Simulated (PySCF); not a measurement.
**Run report: C₃H₃F₂S (charge −1), NMR shielding calculation**

System: C₃H₃F₂S, charge −1, SMILES C=C([S-])C(F)F.
Method: GIAO PBE0/pcSseg-1 NMR shielding, non-relativistic, IEF-PCM acetone (PySCF 2.14.0).

The geometry comes from this level: PBE0-D3(BJ)/def2-SVP. It belongs to a series of runs on one base structure; here: solvent acetone. Figures and captions count atoms from 1; the log counts them from 0 in places.

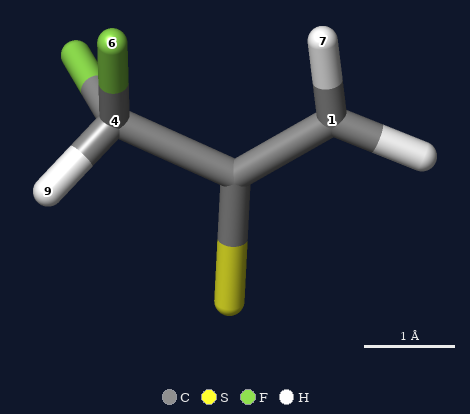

Fig. 1: The structure as given in the input (stick view, seen at a tilt; atoms are numbered from 1 in the order of the input).

Input file:
```
{"job": {"kind": "nmr", "xc": "PBE0", "basis": "pcSseg-1", "solvent": "acetone", "pop": true}, "charge": -1, "multiplicity": 1}
C     -1.382880    -0.192247     0.065135
C     -0.233916     0.528259     0.150360
S     -0.017397     2.204924     0.481262
C      1.067265    -0.196902    -0.092787
F      1.542980     0.026100    -1.352310
F      0.970529    -1.563880     0.014271
H     -1.365702    -1.265761    -0.144702
H     -2.347625     0.299136     0.217834
H      1.835458     0.145594     0.621903
```

The first line tells a small driver script what to run in PySCF; the rest is the geometry in Å.

Command:
```bash
OMP_NUM_THREADS=1 python <driver script> task.json out
```

Log:
```
coarse grid: 8920 points
cycle   1  E = -713.4487724652  dE =  5.521e-01  |g| = 7.246e-01  |ddm| = 2.798e+00
cycle   2  E = -713.3969361077  dE =  5.184e-02  |g| = 9.727e-01  |ddm| = 1.292e+00
cycle   3  E = -713.5527399197  dE = -1.558e-01  |g| = 9.282e-02  |ddm| = 6.296e-01
cycle   4  E = -713.5546573932  dE = -1.917e-03  |g| = 3.806e-02  |ddm| = 1.442e-01
cycle   5  E = -713.5549439349  dE = -2.865e-04  |g| = 1.347e-02  |ddm| = 4.463e-02
cycle   6  E = -713.5549840533  dE = -4.012e-05  |g| = 2.994e-03  |ddm| = 1.152e-02
cycle   7  E = -713.5549859076  dE = -1.854e-06  |g| = 9.721e-04  |ddm| = 3.200e-03
final grid: 84696 points
cycle   8  E = -713.6068116051  dE = -2.817e-05  |g| = 8.054e-03  |ddm| = 2.316e-02
cycle   9  E = -713.6067958510  dE =  1.575e-05  |g| = 1.158e-02  |ddm| = 1.894e-02
cycle  10  E = -713.6068271417  dE = -3.129e-05  |g| = 3.942e-04  |ddm| = 1.111e-02
cycle  11  E = -713.6068271634  dE = -2.170e-08  |g| = 1.868e-04  |ddm| = 4.699e-04
cycle  12  E = -713.6068271689  dE = -5.541e-09  |g| = 4.004e-05  |ddm| = 1.809e-04
cycle  13  E = -713.6068271693  dE = -3.289e-10  |g| = 1.587e-05  |ddm| = 5.459e-05
```

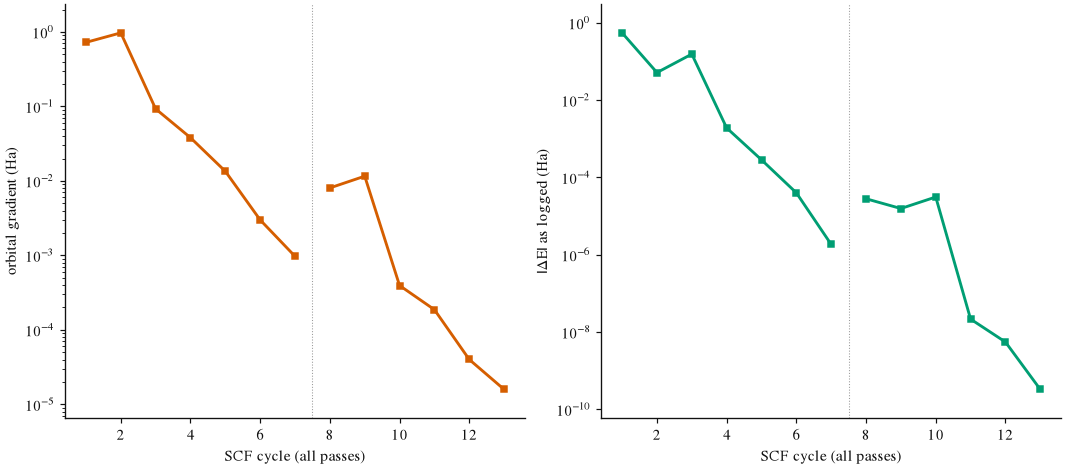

Fig. 2: Convergence of the self-consistent field: orbital gradient and size of the energy change against the SCF cycle. The dotted line marks the change from a coarse to the final integration grid. The first 7 cycles use a coarse grid, the final grid takes over at cycle 8, and the field converges after 13 cycles in all.

```
converged SCF energy = -713.6068271693

GIAO shielding tensors (ppm)
atom      isotropic    diamagn.    paramagn.     s11        s22        s33       span
  0 C       77.043     252.224    -175.181    -35.760    112.387    154.502    190.261
  1 C       16.811     260.433    -243.621   -102.484     15.912    137.006    239.490
  2 S      544.897    1057.734    -512.837    346.088    592.659    695.944    349.856
  3 C       61.410     237.537    -176.127     50.260     61.185     72.784     22.524
  4 F      308.678     473.412    -164.734    209.857    347.757    368.421    158.564
  5 F      303.891     475.591    -171.700    216.861    336.970    357.842    140.981
  6 H       25.615      30.785      -5.170     22.086     23.655     31.104      9.018
  7 H       26.180      30.236      -4.056     23.530     24.494     30.518      6.988
  8 H       25.477      27.709      -2.232     22.023     27.077     27.330      5.307
```

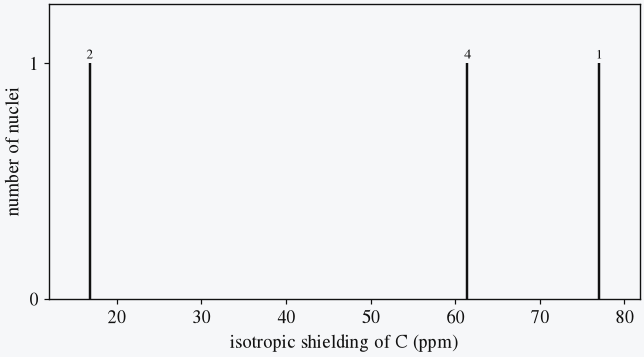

Fig. 3: Isotropic shieldings of the carbon nuclei in this fixed geometry, labelled by atom number; shielding grows to the right, so chemical shift grows to the left. The least shielded is C2 (16.8 ppm), the most shielded C1 (77.0 ppm).

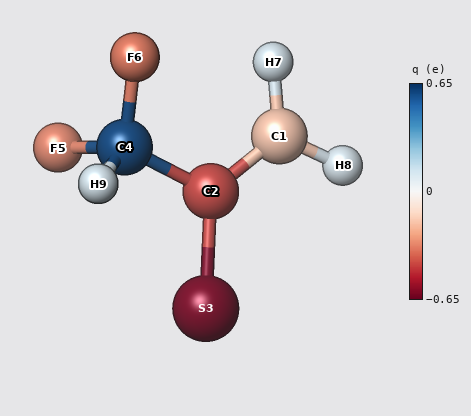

Fig. 4: Mulliken charges, as the colour of each atom (ball-and-stick view, seen at a tilt; atoms are numbered from 1 in the order of the input; Mulliken charges depend strongly on the basis). By element: C −0.44 to +0.59, S −0.61, F −0.34 to −0.33 and H +0.10 to +0.11 e.

Summary:

```tsv
quantity	value
outcome	converged
total energy	−713.606827 hartree
HOMO	−4.98 eV
LUMO	0.51 eV
isotropic shielding, C	16.8 to 77.0 ppm
isotropic shielding, S	544.9 ppm
isotropic shielding, F	303.9 to 308.7 ppm
isotropic shielding, H	25.5 to 26.2 ppm
hardware	1 CPU thread, shared host
wall time	27 s
peak memory	0.64 GiB
```

Hardware: one thread of Intel Xeon at 2.5 GHz. The machine was shared with other jobs.
